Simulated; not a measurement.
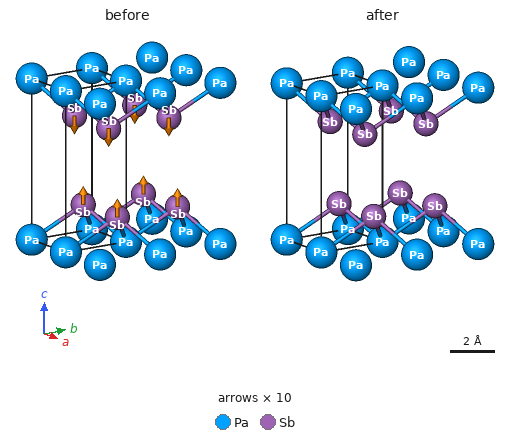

The structure of a crystal of PaSb2 (built on the CdI2 type) (coarse preliminary run) before (left) and after (right) a relaxation, at one scale. The orange arrows give the displacements (the part carried along by the change of the cell is left out), magnified 10 times.

The picture is a ball-and-stick view of the cell of the calculation, repeated 2 × 2 × 1 with one cell outlined, seen slightly off an axis.

Case: volume 42.023 Å^3/atom.

The calculation used an electronic-structure code, DFT PBEsol, scalar-relativistic, plane waves, PAW.

Input
```yaml
crystal:
  lattice:
    - [4.404219168, 0.0, 0.0]
    - [-2.202109584, 3.8141656834, 0.0]
    - [0.0, 0.0, 7.5048703147]
  atoms:
    - { symbol: Pa, position: [0.0, 0.0, 0.0], spin: 0.21 }
    - { symbol: Sb, position: [0.3333333333, 0.6666666667, 0.2004485421] }
    - { symbol: Sb, position: [0.6666666667, 0.3333333333, 0.7995514579] }
basis:
  ecutwfc: 420
  ecutrho_ratio: 4
kpoints:
  mp_grid: { grid: [6, 6, 4] }
hamiltonian:
  xc: pbesol
scf:
  occupations: { method: gaussian, width: 0.05 }
output:
  forces: true
  stress: true
  eigenvalues: true
  populations: true
magnetization:
  spin_polarized: true
relax:
  f_tol: 0.04
  max_steps: 40
  cell: { stress_tol: 0.4, fix: [volume] }
```

> What changed between the two?

The energy falls by 57.3 meV per cell of the calculation in 3 accepted moves (4 points after the start). Largest force component: 0.47 eV/Å at the start, 0.006 eV/Å at the end. Pressure: 1.82 GPa at the start and −0.91 GPa at the end. The SCF was repeated once at an unchanged geometry on a basis and grid sized afresh for the cell, which shifted the energy by less than 0.05 meV per cell of the calculation at most. The largest moves relative to the cell, 0.088 Å, are those of Sb2 and Sb3. Sb2 goes along +c. Pa stays in place. The drawn cell changes at constant volume: a = b 4.404 → 4.472 Å (+1.5 %), c 7.505 → 7.280 Å (−3.0 %). Among the contacts that change: Pa1–Sb2 2.954 → 3.010 Å. The space group stays P-3m1 (No. 164). The program noted that the starting moments weren't kept. The run took roughly 2.5 core-minutes on a shared host.
